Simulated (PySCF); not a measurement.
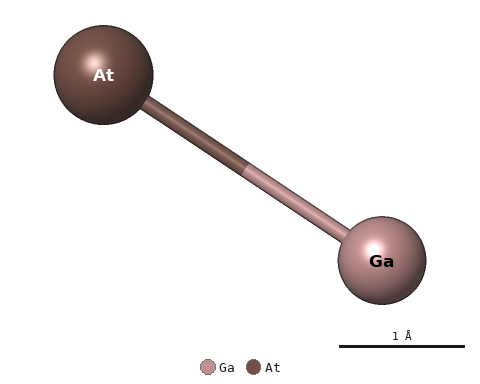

A diatomic species, drawn at its MP2/def2-SVP bond length. The species is neutral and a spin singlet. Program: PySCF 2.14.0; Ga def2-SVP, At def2-SVP with ECP60; scalar-relativistic core potentials.

Give the equilibrium distance, the harmonic wavenumber and the dissociation energy to ground-configuration atoms with MP2/def2-SVP; PBE/def2-SVP; r2SCAN/def2-SVP; r2SCAN0/def2-SVP.

The species is GaAt.

```tsv
level	r_e (Å)	ω_e (cm⁻¹)	D_e (eV)
MP2/def2-SVP	2.678	199	3.37
PBE/def2-SVP	2.696	192	3.68
r2SCAN/def2-SVP	2.673	198	3.58
r2SCAN0/def2-SVP	2.664	200	3.47
```
